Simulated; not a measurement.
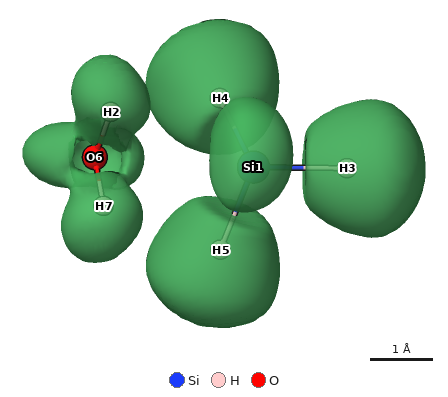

Figure 1: H3Si···H2O (doublet). Isosurface of the electron localisation function at 0.8 (green), seen at a tilt. Core shells and regions of very low density are left out.

Theory: UKS revPBE-D4/def2-SVP.

Input

```
crystal:
  periodic: [false, false, false]
  atoms:
    - { symbol: Si, position_ang: [0.009711, 0.014998, -0.109954] }
    - { symbol: H, position_ang: [0.014987, 0.024382, 1.367962] }
    - { symbol: H, position_ang: [1.427256, 0.008061, -0.609947] }
    - { symbol: H, position_ang: [-0.70506, 1.239038, -0.610426] }
    - { symbol: H, position_ang: [-0.702204, -1.217965, -0.597746] }
    - { symbol: O, position_ang: [-0.011021, -0.018268, 3.573987] }
    - { symbol: H, position_ang: [-0.54667, -0.851346, 3.614623] }
magnetization:
  spin_polarized: true
  initial_magnetization: 1
basis:
  gaussian: { orbitals: def2-SVP }
hamiltonian:
  xc: revpbe
  dispersion: d4
relax:
  f_tol: 0.03
  max_steps: 50
output:
  orbitals: {}
```

Command:

```sh
dft run input.yaml --threads 1 --pin off --max-ram 2048MiB --backend cpu --events-out ev --progress --plain --runs-dir out
```

The fields are those of the run's last geometry, not of the input's.

Where are the electrons localised?

Answer. The ELF exceeds this value in three regions around hydrogen nuclei, one lobe on Si, pointing away from the bonds (non-bonding electrons) and one joined region spread over several atoms (H, O), in which their bonds and any lone pairs are merged.

Values along some short contacts:
Si1···O6 (2.80 Å): the ELF is about 0.15 at the midpoint. O–H (0.98 Å): the ELF climbs to about 1 towards the hydrogen, as it does in any bond to H (a covalent bond by its length).

Run time: the revPBE-D4/def2-SVP relaxation behind this (7 atoms in its input) took 55 s of wall time on one thread of Arm Neoverse V2, with a peak memory of 0.12 GiB. The host was shared, and the program was a development build.
